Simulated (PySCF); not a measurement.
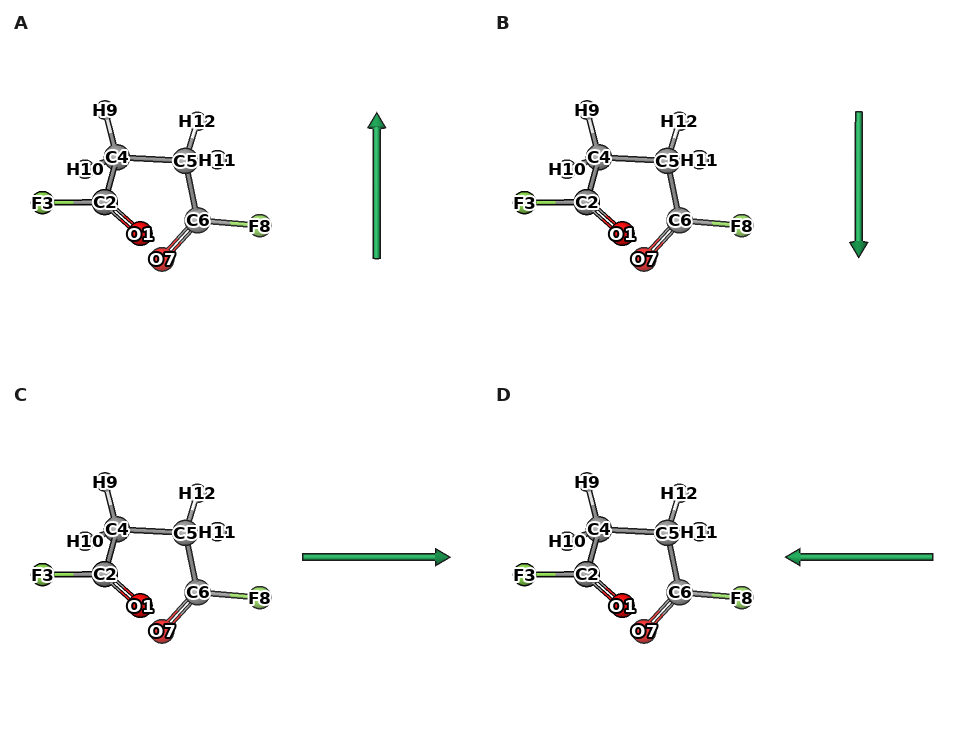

The same molecule four times, each with an arrow. The computed structure is the end point of a GFN2-xTB optimisation. No frequency run is at hand to confirm it as a minimum. Level of theory: ωB97X-D/def2-SVPD, gas phase (PySCF 2.14.0).

Question: Which arrow points along the dipole moment, from the negative to the positive end?

Answer: A. The dipole moment is 4.39 D; it points from the side of O1, O7 to the side of H9, H12 (the outermost atoms at the two ends).

The TDDFT wB97X-D/def2-SVPD run behind this (12 atoms in its input) needed 95 s on one thread (processor not recorded).
